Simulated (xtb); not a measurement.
## SnHBrOF: polarizability calculation

- system: SnHBrOF, multiplicity 2, SMILES [OH][Sn]([F])[Br]
- method: PTB (xtb 6.7.1 later snapshot)

The geometry comes from this level: PBE0-D4/def2-TZVP.

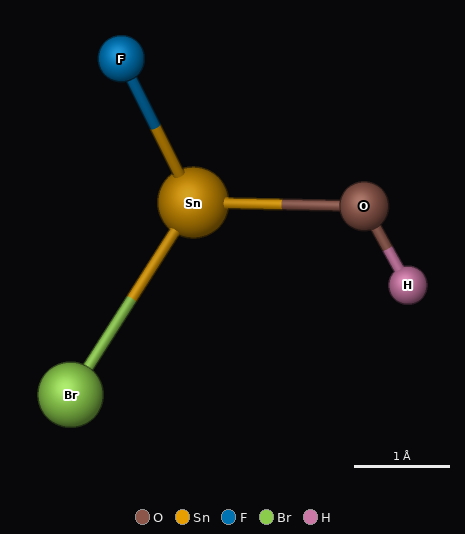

The input geometry (ball-and-stick view, seen on its broad side). Sticks mark near contacts.

Input file (geom.xyz):
```
5
start
O      0.36200     1.35290     0.21310
Sn    -0.20310    -0.49030     0.56550
F      1.48670    -1.35340     0.82360
Br    -1.26100    -1.47900    -1.47320
H     -0.33470     1.89610    -0.17030
```

File .CHRG:
```
0
```

File .UHF:
```
1
```

Launch command:
```bash
xtb geom.xyz --ptb --alpha > run.log
```

Output:
```
* xtb version 6.7.1
   ID    Z sym.   atoms
    1    8 O      1
    2   50 Sn     2
    3    9 F      3
    4   35 Br     4
    5    1 H      5

           -------------------------------------------------
          |                Calculation Setup                |
           -------------------------------------------------

          program call               : xtb geom.xyz --ptb --alpha
          coordinate file            : geom.xyz
          omp threads                :                     1

           -------------------------------------------------
          |                      P T B                      |
           -------------------------------------------------

                              @@@ @

          ...................................................
          :                      SETUP                      :
          :.................................................:
          :  # atomic orbitals                  57          :
          :  # shells                           23          :
          :  # electrons                        25          :
          :  # open shells                       1          :
          :  max. iterations                     2          :
          :  Hamiltonian                       PTB          :
          :  PC potential                    false          :
          :  electronic temp.          300.0000000     K    :
          :  -> integral cutoff          0.2500000E+02      :
          :  verbosity level                     2          :
          ...................................................

          --- Calculation progress: ---
              1st iteration...
              2nd iteration...
          --- Two-step SCF done. ---

           -------------------------------------------------
          |                Property Printout                |
           -------------------------------------------------

    * Orbital Energies and Occupations

         #    Occupation            Energy/Eh            Energy/eV
      -------------------------------------------------------------
         1        2.0000           -1.3077264             -35.5850
         2        2.0000           -1.0924065             -29.7259
         3        2.0000           -0.9658605             -26.2824
         4        2.0000           -0.6883569             -18.7311
         5        2.0000           -0.5708633             -15.5340
         6        2.0000           -0.5487333             -14.9318
         7        2.0000           -0.5339686             -14.5300
         8        2.0000           -0.5304483             -14.4342
         9        2.0000           -0.4934286             -13.4269
        10        2.0000           -0.4700541             -12.7908
        11        2.0000           -0.4420695             -12.0293
        12        2.0000           -0.4406848             -11.9916
        13        1.0000           -0.2102388              -5.7209 (HOMO)
        14                          0.1247163               3.3937 (LUMO)
        15                          0.1331323               3.6227
        16                          0.1524129               4.1474
        17                          0.2406400               6.5481
        18                          0.2520735               6.8593
        19                          0.2539771               6.9111
        20                          0.3007171               8.1829
        21                          0.3418426               9.3020
        22                          0.3807116              10.3597
        23                          0.5029207              13.6852
        24                          0.5241849              14.2638
       ...                                ...                  ...
        57                         49.4193780            1344.7697
      -------------------------------------------------------------
                  HL-Gap            0.3349551 Eh            9.1146 eV
             Fermi-level            0.0000000 Eh            0.0000 eV

    * Atomic partial charges (q)     Shell populations (p)
    ------------------------------------------------------------------------------------
      #  sym   q                     1          2          3          4          5
    ------------------------------------------------------------------------------------
      1  O    -0.33756               1.10404    0.40095    3.40441    1.40030    0.02786
      2  Sn    0.90094               0.80494    0.34273    1.11473    0.28945    0.54720
      3  F    -0.41896               1.35681    0.50851    3.91692    1.62602    0.01070
      4  Br   -0.15329               1.44455    0.41952    4.01727    1.23236    0.03959
      5  H     0.00887               0.56279    0.09977    0.32857
    ------------------------------------------------------------------------------------
      total:   0.00000

Wiberg/Mayer (AO) data.
largest (>0.10) Wiberg bond orders for each atom

 ---------------------------------------------------------------------------
     #   Z sym  total        # sym  WBO       # sym  WBO       # sym  WBO
 ---------------------------------------------------------------------------
     1   8      1.920 --     5      1.082     2      0.798
     2  50      2.476 --     4      0.915     1      0.798     3      0.745
     3   9      0.788 --     2      0.745
     4  35      0.973 --     2      0.915
     5   1      1.105 --     1      1.082
 ---------------------------------------------------------------------------

Topologies differ in total number of bonds
Writing topology from bond orders to xtbtopo.mol

 --------------------------------------
    Molecular dipole moment (a.u.)
    X        Y        Z
 --------------------------------------
   -1.3905   0.3542   0.3981
 --------------------------------------
    Total dipole moment (a.u. / Debye):
    1.4891   3.7850

 --------------------------------------
    Molecular quadrupole tensor: (a.u.)
         X         Y         Z
    X   -2.3335
    Y   -0.7146   -0.9767
    Z   -9.3976   -4.3643    3.3102

 --------------------------------------
    Numerical polarizability tensor: (a.u.)
         X         Y         Z
    X   48.8643    6.0546   14.9695
    Y    6.0546   56.9592    8.8629
    Z   14.9695    8.8629   58.3906
 --------------------------------------
    Total isotropic dipole polarizability (a.u. / Å³):
   54.7381   8.1113

------------------------------------------------------------------------
------------------------------------------------------------------------
 total:
 *  cpu-time:     0 d,  0 h,  0 min,  0.013 sec
 * ratio c/w:     0.999 speedup
 SCF:
 *  cpu-time:     0 d,  0 h,  0 min,  0.012 sec
 * ratio c/w:     0.999 speedup
```

Standard error:
```
normal termination of xtb
```

Key numbers:

```csv
quantity,value
outcome,converged
electrons treated,25
dipole moment,3.78 D
hardware,"1 thread of Arm Neoverse V2, 24 GiB of memory available, shared host"
peak memory,0.073 GiB
```

Remarks:

Further notes kept with the run: no spin polarisation: high-spin states lie too high.
